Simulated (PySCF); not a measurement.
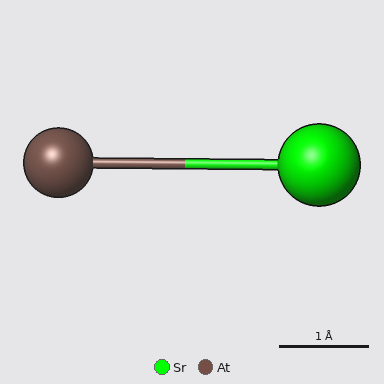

A diatomic species, drawn at its r2SCAN/def2-SVPD bond length. Charge +1, singlet. Program: PySCF 2.14.0; Sr def2-SVPD with ECP28, At def2-SVPD with ECP60; scalar-relativistic core potentials.

Give the equilibrium distance, the harmonic wavenumber and the dissociation energy to ground-configuration atoms with CCSD/def2-SVPD; HF/def2-SVP; MP2/def2-SVPD; PBE/def2-SVP; PBE0/def2-SVPD; SCS-MP2/def2-SVP; SCS-MP2/def2-SVPD; r2SCAN/def2-SVPD.

The species is SrAt(+).

```
            level  r_e (Å)  ω_e (cm⁻¹)  D_e (eV)
   CCSD/def2-SVPD    2.990         183      2.57
      HF/def2-SVP    3.010         181      1.88
    MP2/def2-SVPD    2.984         184      2.69
     PBE/def2-SVP    2.950         184      3.05
   PBE0/def2-SVPD    2.944         187      2.96
 SCS-MP2/def2-SVP    2.990         184      2.53
SCS-MP2/def2-SVPD    2.991         183      2.61
 r2SCAN/def2-SVPD    2.955         187      3.06
```
